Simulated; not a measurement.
## Geometry relaxation, with input and output: ZnH$_{3}$ClO$_{3}$

The run: geometry relaxation of ZnH$_{3}$ClO$_{3}$. Method and program: RKS PBE/def2-SVP.

The input holds or restrains some coordinates. It belongs to a series of runs on one base structure; here: pulled along the bonds that form and break, towards end B. Figures and captions count atoms from 1; the log counts them from 0 in places.

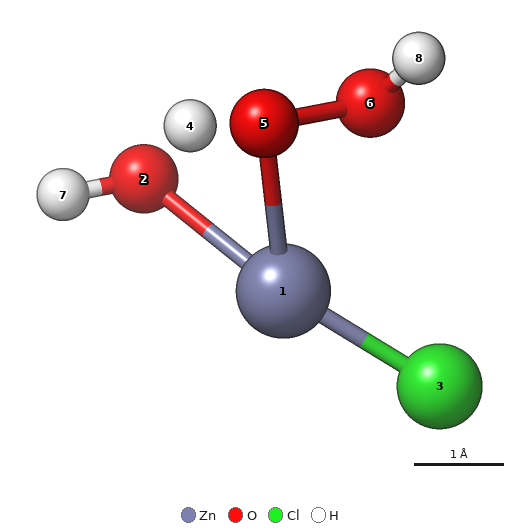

The starting structure (ball-and-stick view, seen at a tilt; atoms are numbered from 1 in the order of the input). Sticks mark near contacts. Bond lengths as drawn: Cl–Zn 2.08 Å, H–O 0.96 to 0.97 Å, O–O 1.44 Å and O–Zn 2.20 Å.

## Input
```yaml
crystal:
  periodic: [false, false, false]
  atoms:
    - { symbol: Zn, position_ang: [-0.494, 0.6682, -0.9095] }
    - { symbol: O, position_ang: [0.9769, -0.9538, -1.0662] }
    - { symbol: Cl, position_ang: [-2.4673, 1.2972, -1.1015] }
    - { symbol: H, position_ang: [1.017, -0.4582, 0.1095] }
    - { symbol: O, position_ang: [0.6061, 0.3912, 0.9729] }
    - { symbol: O, position_ang: [-0.6636, -0.2157, 1.2699] }
    - { symbol: H, position_ang: [1.8246, -0.7649, -1.4686] }
    - { symbol: H, position_ang: [-0.7997, 0.036, 2.1934] }
basis:
  gaussian: { orbitals: def2-SVP }
hamiltonian:
  xc: pbe
relax:
  f_tol: 0.15
  max_steps: 25
  restrain:
    - { distance: [0, 4], at: 1.88, k: 30.0 }
    - { distance: [3, 1], at: 0.97, k: 30.0 }
    - { distance: [0, 1], at: 3.18, k: 30.0 }
    - { distance: [3, 4], at: 2.27, k: 30.0 }
output:
  orbitals: {}
```

Run as:
```bash
dft run input.yaml --threads 2 --pin off --max-ram 3072MiB --backend cpu --events-out ev --progress --plain --runs-dir out
```

## What the program printed
```
The last accepted step is kept in [file] (removed where the run ends without a failure and the disk answers)
Engine: dft, aarch64-unknown-linux-gnu
Functional definition: PBE
  parameter kappa = 0.804
  parameter beta = 0.06672455060314922
  exchange = pbe_x(kappa = kappa, mu = beta*pi^2/3)
  correlation = pbe_c(beta = beta)
1156 factors; their error is unknown
mean field evaluation 1: about -67086.3735 eV, gradient 7.7e1 eV
mean field evaluation 2: about -67005.7432 eV, gradient 1.9e2 eV
mean field evaluation 4: about -67096.0510 eV, gradient 1.8e1 eV
mean field evaluation 8: about -67096.6497 eV, gradient 2.5e-1 eV
mean field evaluation 16: about -67096.5903 eV, gradient 7.4e-4 eV
mean field -67096.59027559 eV, -2465.7542129257 hartree, gradient 2.7e-5 eV, S^2 0.000000; 0 other end points of the search recorded, 0 dependent functions left out
the calculation of the forces begins
reference -67096.59032066 eV, -2465.7542145819 hartree; 37, 37 occupied and 69, 69 virtual orbitals, 1156 factors
relax step   1: F+E_penalty+E_count = -67096.59027559 eV  Δ(F+E_penalty+E_count) = +0.000e0 eV  max|allowed force component| = 1.807e0 eV/Å  E_restraint = 32.20321571 eV  max|allowed force component, restraints' pulls added| = 2.893e1 eV/Å  Δτ_max = 0.0000 Å  (28 SCF iters, accepted)
  distance Zn 0 - O 4 = 2.1978 Å
  distance H 3 - O 1 = 1.2765 Å
  distance Zn 0 - O 1 = 2.1952 Å
  distance H 3 - O 4 = 1.2790 Å
these checks for a lower state are left out or cut short: starts, cluster_reference, orbital_swaps, neighbouring_geometries, increment
1156 factors; their error is unknown
mean field -67096.29236222 eV, -2465.7432648113 hartree, gradient 1.6e-5 eV, S^2 0.000000; 0 other end points of the search recorded, 0 dependent functions left out
[... from here on the field's lines of each further geometry are left out, up to the last ...]
relax step   2: F+E_penalty+E_count = -67096.29236222 eV  Δ(F+E_penalty+E_count) = +2.979e-1 eV  max|allowed force component| = 2.756e0 eV/Å  E_restraint = 14.25984019 eV  max|allowed force component, restraints' pulls added| = 1.896e1 eV/Å  Δτ_max = 0.1949 Å  (36 SCF iters, accepted)
relax step   3: F+E_penalty+E_count = -67096.38684121 eV  Δ(F+E_penalty+E_count) = -9.448e-2 eV  max|allowed force component| = 2.676e0 eV/Å  E_restraint = 4.58967466 eV  max|allowed force component, restraints' pulls added| = 8.688e0 eV/Å  Δτ_max = 0.1947 Å  (34 SCF iters, accepted)
relax step   4: F+E_penalty+E_count = -67096.46442411 eV  Δ(F+E_penalty+E_count) = -7.758e-2 eV  max|allowed force component| = 1.955e0 eV/Å  E_restraint = 0.22065320 eV  max|allowed force component, restraints' pulls added| = 2.857e0 eV/Å  Δτ_max = 0.1942 Å  (32 SCF iters, accepted)
relax step   5: F+E_penalty+E_count = -67096.68540227 eV  Δ(F+E_penalty+E_count) = -2.210e-1 eV  max|allowed force component| = 1.041e0 eV/Å  E_restraint = 0.04534939 eV  max|allowed force component, restraints' pulls added| = 1.709e0 eV/Å  Δτ_max = 0.2000 Å  (33 SCF iters, accepted)
relax step   6: F+E_penalty+E_count = -67096.61732496 eV  Δ(F+E_penalty+E_count) = +6.808e-2 eV  max|allowed force component| = 2.152e0 eV/Å  E_restraint = 0.04828282 eV  max|allowed force component, restraints' pulls added| = 3.374e0 eV/Å  Δτ_max = 0.1913 Å  (35 SCF iters, rejected (line search))
relax step   7: F+E_penalty+E_count = -67096.75279320 eV  Δ(F+E_penalty+E_count) = -6.739e-2 eV  max|allowed force component| = 8.583e-1 eV/Å  E_restraint = 0.00582451 eV  max|allowed force component, restraints' pulls added| = 8.417e-1 eV/Å  Δτ_max = 0.0932 Å  (29 SCF iters, accepted)
relax step   8: F+E_penalty+E_count = -67096.80190444 eV  Δ(F+E_penalty+E_count) = -4.911e-2 eV  max|allowed force component| = 6.408e-1 eV/Å  E_restraint = 0.00458135 eV  max|allowed force component, restraints' pulls added| = 5.266e-1 eV/Å  Δτ_max = 0.0999 Å  (29 SCF iters, accepted)
relax step   9: F+E_penalty+E_count = -67096.83493805 eV  Δ(F+E_penalty+E_count) = -3.303e-2 eV  max|allowed force component| = 4.595e-1 eV/Å  E_restraint = 0.00412973 eV  max|allowed force component, restraints' pulls added| = 1.193e-1 eV/Å  Δτ_max = 0.1500 Å  (30 SCF iters, accepted)
relax step  10: F+E_penalty+E_count = -67096.83522002 eV  Δ(F+E_penalty+E_count) = -2.820e-4 eV  max|allowed force component| = 7.179e-1 eV/Å  E_restraint = 0.00451940 eV  max|allowed force component, restraints' pulls added| = 6.032e-1 eV/Å  Δτ_max = 0.1638 Å  (30 SCF iters, rejected (line search))
relax step  11: F+E_penalty+E_count = -67096.84211118 eV  Δ(F+E_penalty+E_count) = -7.173e-3 eV  max|allowed force component| = 4.386e-1 eV/Å  E_restraint = 0.00454607 eV  max|allowed force component, restraints' pulls added| = 2.278e-1 eV/Å  Δτ_max = 0.0801 Å  (28 SCF iters, accepted)
the calculation of the forces begins
reference -67096.84965786 eV, -2465.7637450483 hartree; 37, 37 occupied and 69, 69 virtual orbitals, 1156 factors
relax step  12: F+E_penalty+E_count = -67096.84960989 eV  Δ(F+E_penalty+E_count) = -7.499e-3 eV  max|allowed force component| = 4.858e-1 eV/Å  E_restraint = 0.00524428 eV  max|allowed force component, restraints' pulls added| = 6.006e-2 eV/Å  Δτ_max = 0.0851 Å  (28 SCF iters, accepted)
```

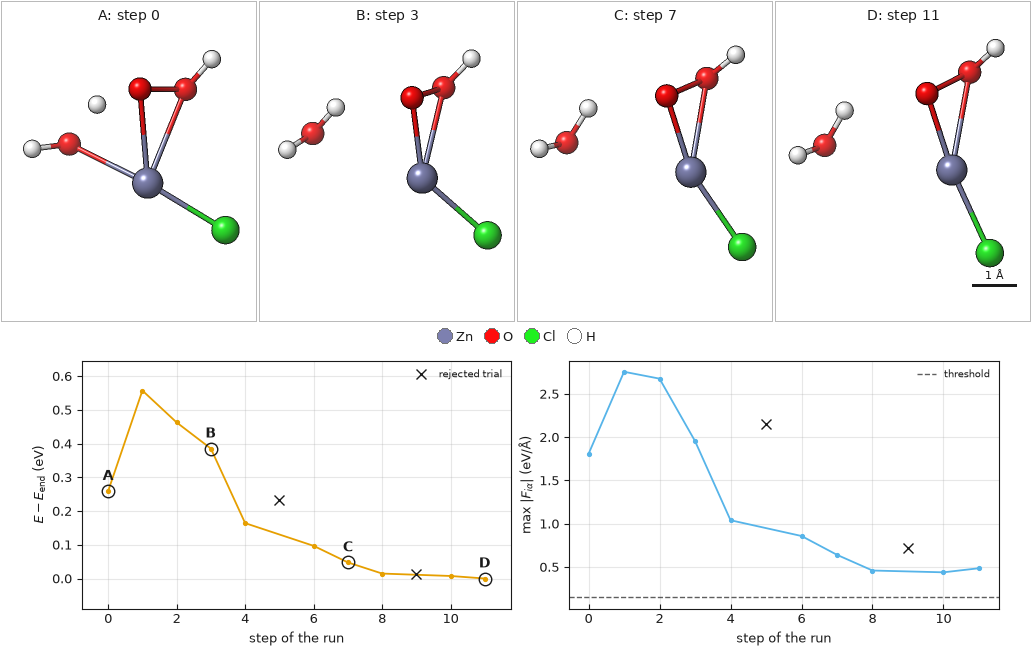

Frames of the restrained relaxation (ball-and-stick view, seen at a tilt) above the curves, on which the letters mark them (the first geometry is step 0 here and step 1 in the log).

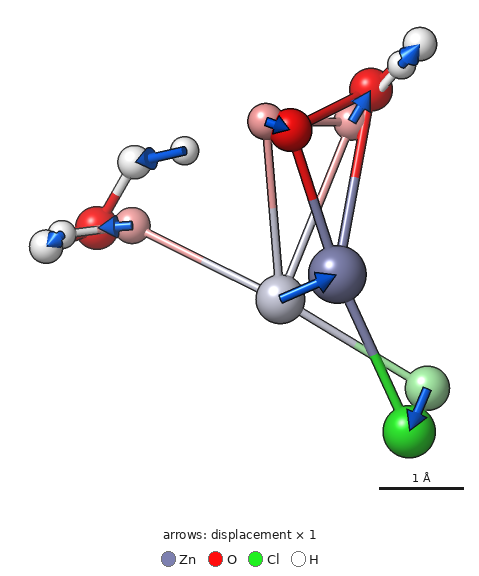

Start (faint) and end (solid) with the displacements as blue arrows, at true length (ball-and-stick view, seen at a tilt). The two geometries are laid on each other by the best rigid fit. The largest moves after the best rigid fit, 0.76 Å, are those of Zn1 and H4. Largest moves by element: Zn 0.76 Å, H 0.75 Å, Cl 0.57 Å, O 0.45 Å. Among the contacts that change: Zn1–O2 2.195 → 3.167 Å, Zn1–O5 2.198 → 1.869 Å, O2–H4 1.277 → 0.977 Å, O5–O6 1.438 → 1.506 Å. New bonds form: O2–H4 (1.28 → 0.98 Å). Bonds break: Zn1–O2 (2.20 → 3.17 Å). Among the angles that change: Cl3–Zn1–O5 126.3° → 172.6°, Cl3–Zn1–O6 97.5° → 137.5°, Zn1–O6–H8 142.7° → 118.4°. Over 11 geometry steps the energy falls by 0.259 eV. Largest force component: 1.8 eV/Å at the start, 0.49 eV/Å at the end. The line search rejected the trial steps at points 5, 9 (counted from 0) and went back. (Atoms are counted from 1 in the order of the input.)

```
  distance Zn 0 - O 4 = 1.8689 Å
  distance H 3 - O 1 = 0.9770 Å
  distance Zn 0 - O 1 = 3.1671 Å
  distance H 3 - O 4 = 2.2667 Å
1156 factors; their error is unknown
mean field -67096.84960989 eV, -2465.7637432854 hartree, gradient 1.6e-5 eV, S^2 0.000000; 1 other end points of the search recorded, 0 dependent functions left out
the calculation of the forces begins
reference -67096.84965786 eV, -2465.7637450483 hartree; 37, 37 occupied and 69, 69 virtual orbitals, 1156 factors
Total energy: -67096.84965786 eV, -2465.7637450483 hartree
Atom 0 at    -0.918351     0.878977    -0.330728 Å, force     0.485820    -0.315340     0.079624 eV/Å
Atom 1 at     1.258350    -1.211574    -1.290906 Å, force    -0.265406     0.218030    -0.091007 eV/Å
Atom 2 at    -2.458380     1.409162    -1.663646 Å, force    -0.002428     0.014333    -0.004464 eV/Å
Atom 3 at     1.301731    -0.992303    -0.339821 Å, force    -0.047380     0.113989     0.285174 eV/Å
Atom 4 at     0.342182     0.554896     1.010501 Å, force    -0.242299    -0.041574    -0.267207 eV/Å
Atom 5 at    -0.715792    -0.246005     1.722646 Å, force     0.055009     0.005674    -0.008419 eV/Å
Atom 6 at     1.981577    -0.669150    -1.657103 Å, force     0.006706    -0.004503    -0.013649 eV/Å
Atom 7 at    -0.791316     0.275996     2.548958 Å, force     0.009977     0.009391     0.019947 eV/Å
Dipole moment:     0.275312     0.335170     0.427528 e Å
```

## Trajectory as extended XYZ (Å, eV, eV/Å), 12 frames, from step=1 to step=12
```
8
Properties=species:S:1:pos:R:3:forces:R:3 step=1 energy=-67096.59028
Zn   -0.4940    0.6682   -0.9095    1.7223  -1.4664   0.7930
O     0.9769   -0.9538   -1.0662   -1.8068   1.0439   1.3347
Cl   -2.4673    1.2972   -1.1015   -0.6046   0.4166  -0.3806
H     1.0170   -0.4582    0.1095   -0.0921   0.0354  -0.3891
O     0.6061    0.3912    0.9729    0.9130   0.3026  -1.2995
O    -0.6636   -0.2157    1.2699   -0.8458  -0.9352  -0.0584
H     1.8246   -0.7649   -1.4686    0.8185   0.3689  -0.4984
H    -0.7997    0.0360    2.1934   -0.1045   0.2344   0.4983
8
Properties=species:S:1:pos:R:3:forces:R:3 step=2 energy=-67096.29236
Zn   -0.5648    0.8003   -0.8059    2.7557  -1.4129   1.6882
O     1.0898   -1.1036   -1.0385   -2.0155   1.2812   2.5343
Cl   -2.4939    1.3107   -1.1065   -1.7887   0.6350  -0.7053
H     1.0738   -0.5802   -0.0315    0.3027  -0.7917  -1.7409
O     0.5208    0.5209    0.9888    0.8294   0.5328  -2.1158
O    -0.6762   -0.2249    1.2775   -0.8210  -0.9262   0.3556
H     1.8573   -0.7590   -1.4843    1.1166   0.5822  -0.4681
H    -0.8069    0.0359    2.2004   -0.3792   0.0997   0.4520
8
Properties=species:S:1:pos:R:3:forces:R:3 step=3 energy=-67096.38684
Zn   -0.6040    0.9094   -0.7113    2.6763  -1.0406   1.9402
O     1.1677   -1.2093   -1.0169   -0.9485   0.4890   0.2230
Cl   -2.5226    1.3184   -1.1182   -2.0883   0.5795  -0.9341
H     1.1430   -0.7174   -0.1512    0.1474  -0.0492   0.2200
O     0.4404    0.6469    0.9976    0.6446   0.6028  -2.0548
O    -0.6824   -0.2345    1.2849   -0.4131  -0.7603   0.4349
H     1.8722   -0.7491   -1.4908    0.4803   0.2004  -0.2551
H    -0.8143    0.0355    2.2059   -0.4987  -0.0216   0.4259
8
Properties=species:S:1:pos:R:3:forces:R:3 step=4 energy=-67096.46442
Zn   -0.6410    1.0489   -0.5876    0.6681  -0.4888   0.8892
O     1.2558   -1.3252   -1.0388   -0.0712   0.0202  -1.7661
Cl   -2.5995    1.3377   -1.1665   -0.8051   0.2644  -0.7067
H     1.2248   -0.8864   -0.2003   -0.1209   0.7287   1.9553
O     0.3678    0.7848    0.9836    0.4793   0.0061  -0.8319
O    -0.6637   -0.2497    1.3016    0.2204  -0.2091   0.2227
H     1.8878   -0.7414   -1.5100   -0.0297  -0.2922  -0.0371
H    -0.8322    0.0313    2.2178   -0.3409  -0.0293   0.2746
8
Properties=species:S:1:pos:R:3:forces:R:3 step=5 energy=-67096.68540
Zn   -0.7604    1.0006   -0.4671    0.5388  -0.4651   0.5078
O     1.2722   -1.2642   -1.2148    0.8097   1.0406  -0.4988
Cl   -2.6535    1.3628   -1.2631   -0.2941   0.1964  -0.4228
H     1.2629   -1.0446   -0.2642   -0.1912   0.0758   0.4579
O     0.4333    0.6471    0.9503   -0.3274  -0.1815  -0.3610
O    -0.7434   -0.1945    1.4315    0.4371   0.0011   0.1750
H     2.0590   -0.7059   -1.4929   -0.9169  -0.7168   0.1608
H    -0.8703    0.1987    2.3204   -0.0559   0.0496  -0.0188
8
Properties=species:S:1:pos:R:3:forces:R:3 step=6 energy=-67096.61732 accepted=F
Zn   -0.8543    0.9417   -0.3940    0.2378  -0.2746   0.1215
O     1.3055   -1.2053   -1.3660    1.7035   1.5780   1.6913
Cl   -2.6821    1.3840   -1.3667    0.1845   0.0393  -0.0671
H     1.1454   -1.1631   -0.3578    0.1791   0.0085  -1.4770
O     0.4502    0.5992    0.9213   -0.7940  -0.3520  -0.0302
O    -0.7297   -0.1868    1.5471    0.5301   0.3757   0.2040
H     2.2020   -0.6730   -1.3847   -2.1516  -1.2480  -0.0670
H    -0.8371    0.3032    2.4008    0.1107  -0.1270  -0.3755
8
Properties=species:S:1:pos:R:3:forces:R:3 step=7 energy=-67096.75279
Zn   -0.8102    0.9768   -0.4262    0.1613  -0.3139   0.1691
O     1.2786   -1.2620   -1.2306    0.5657   0.8583  -0.2581
Cl   -2.6552    1.4018   -1.3478    0.0315   0.0836  -0.2056
H     1.2578   -1.0479   -0.2768   -0.1608   0.0423   0.3172
O     0.4193    0.6663    0.9470   -0.2954  -0.2931  -0.1301
O    -0.6990   -0.2295    1.4826    0.3864   0.1630   0.1279
H     2.0661   -0.7129   -1.4968   -0.6900  -0.5289   0.0733
H    -0.8573    0.2075    2.3485    0.0013  -0.0113  -0.0937
8
Properties=species:S:1:pos:R:3:forces:R:3 step=8 energy=-67096.80190
Zn   -0.8534    0.9395   -0.3924    0.2888  -0.2967   0.1432
O     1.2735   -1.2491   -1.2425    0.2851   0.6408  -0.1939
Cl   -2.6156    1.4224   -1.4370    0.0265   0.0440  -0.1339
H     1.2706   -1.0364   -0.2882   -0.1277   0.0635   0.2952
O     0.4061    0.6480    0.9592   -0.3068  -0.2415  -0.1562
O    -0.6789   -0.2487    1.5461    0.2617   0.1690   0.0712
H     2.0465   -0.7052   -1.5328   -0.4484  -0.3459   0.0388
H    -0.8489    0.2295    2.3876    0.0207  -0.0332  -0.0644
8
Properties=species:S:1:pos:R:3:forces:R:3 step=9 energy=-67096.83494
Zn   -0.9384    0.8538   -0.3340    0.4595  -0.1818  -0.0180
O     1.2718   -1.2102   -1.2810   -0.1238   0.2619  -0.0825
Cl   -2.5420    1.4576   -1.5629    0.0325  -0.0364   0.0037
H     1.2928   -1.0315   -0.3203   -0.0806   0.1150   0.2577
O     0.3771    0.5903    0.9702   -0.2583  -0.1159  -0.2093
O    -0.6768   -0.2543    1.6552    0.0453   0.0484   0.0677
H     2.0442   -0.6938   -1.5861   -0.1049  -0.0536  -0.0284
H    -0.8287    0.2881    2.4590    0.0303  -0.0376   0.0090
8
Properties=species:S:1:pos:R:3:forces:R:3 step=10 energy=-67096.83522 accepted=F
Zn   -0.9099    0.8449   -0.3236    0.3552  -0.1919  -0.0461
O     1.2684   -1.2590   -1.2592    0.1190   0.7179  -0.1996
Cl   -2.4442    1.4294   -1.6602    0.1205  -0.0688   0.1049
H     1.3079   -0.9709   -0.3229   -0.0392   0.0453   0.1944
O     0.3631    0.5921    1.0238   -0.2243  -0.1006  -0.3003
O    -0.6749   -0.2670    1.7045    0.0254   0.0479   0.0317
H     1.9177   -0.6387   -1.6743   -0.3778  -0.4182   0.2074
H    -0.8280    0.2692    2.5119    0.0213  -0.0316   0.0076
8
Properties=species:S:1:pos:R:3:forces:R:3 step=11 energy=-67096.84211
Zn   -0.9195    0.8630   -0.3422    0.4386  -0.2353   0.0419
O     1.2691   -1.2344   -1.2624   -0.0369   0.4128  -0.1681
Cl   -2.5063    1.4453   -1.6034    0.0443  -0.0282   0.0080
H     1.3130   -1.0085   -0.3122   -0.0703   0.1079   0.2623
O     0.3655    0.5865    0.9891   -0.2330  -0.0861  -0.2577
O    -0.6847   -0.2574    1.6715    0.0429   0.0407   0.0551
H     1.9816   -0.6661   -1.6277   -0.2052  -0.1833   0.0638
H    -0.8187    0.2717    2.4872    0.0196  -0.0285  -0.0053
8
Properties=species:S:1:pos:R:3:forces:R:3 step=12 energy=-67096.84961
Zn   -0.9184    0.8790   -0.3307    0.4858  -0.3153   0.0796
O     1.2584   -1.2116   -1.2909   -0.2654   0.2180  -0.0910
Cl   -2.4584    1.4092   -1.6636   -0.0024   0.0143  -0.0045
H     1.3017   -0.9923   -0.3398   -0.0474   0.1140   0.2852
O     0.3422    0.5549    1.0105   -0.2423  -0.0416  -0.2672
O    -0.7158   -0.2460    1.7226    0.0550   0.0057  -0.0084
H     1.9816   -0.6692   -1.6571    0.0067  -0.0045  -0.0136
H    -0.7913    0.2760    2.5490    0.0100   0.0094   0.0199
```

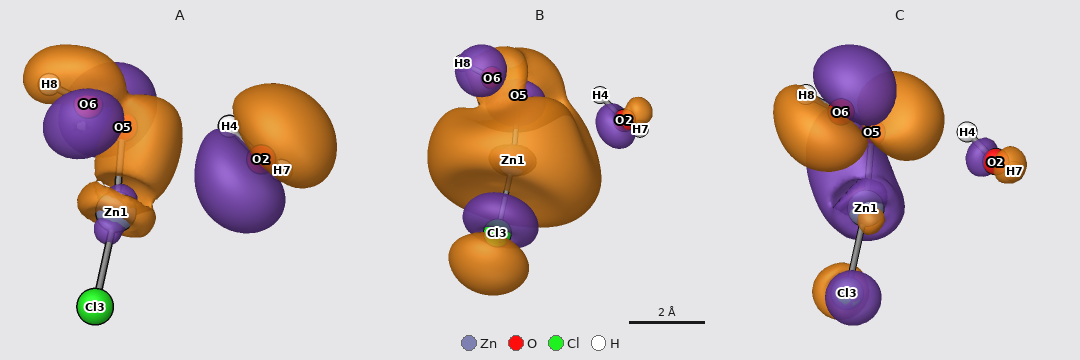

Three frontier orbitals at ±0.06 Å⁻³ᐟ² (orange and purple are the two phases). A is the HOMO−1 (−6.44 eV). C is the HOMO (−5.87 eV). B is the LUMO (−2.14 eV). It lies mainly on Zn1 (50 %), Cl3 (20 %) and O5 (15 %). The HOMO–LUMO gap is 3.73 eV between the orbital energies.

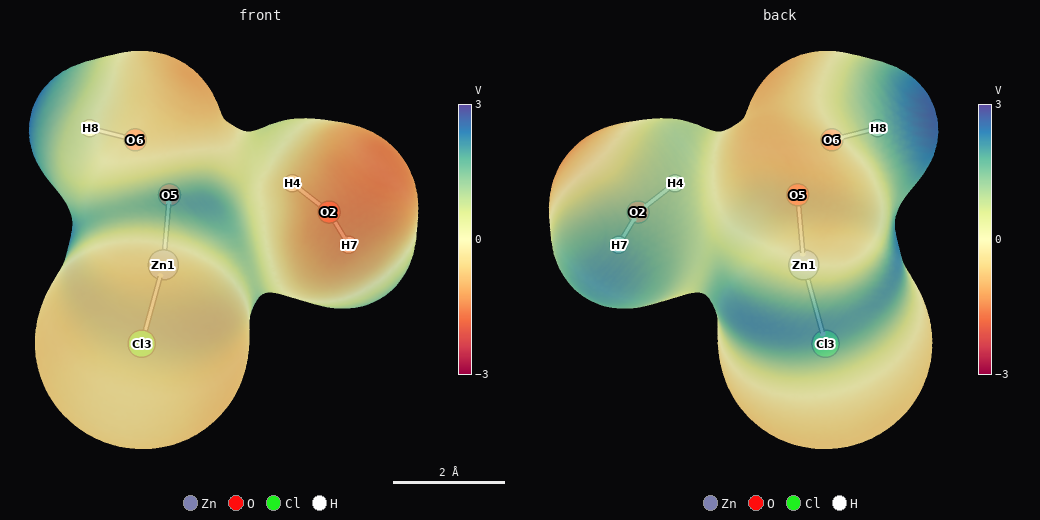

The molecular electrostatic potential painted on the density surface at 0.002 e/bohr³, seen at a tilt and from behind; the colour scale runs from red (negative) to blue (positive).

## Summary

```csv
quantity,value
outcome,converged under the restraints of the input
total energy,−67096.8497 eV
mean-field energy,−67096.8497 eV
"largest force (length of the vector) at the end, held atoms and coordinates included",0.585 eV/Å
hardware,"2 threads of Arm Neoverse V1, 24 GiB of memory available, shared host"
wall time,25 s (CPU time 49 s)
peak memory,0.15 GiB
```
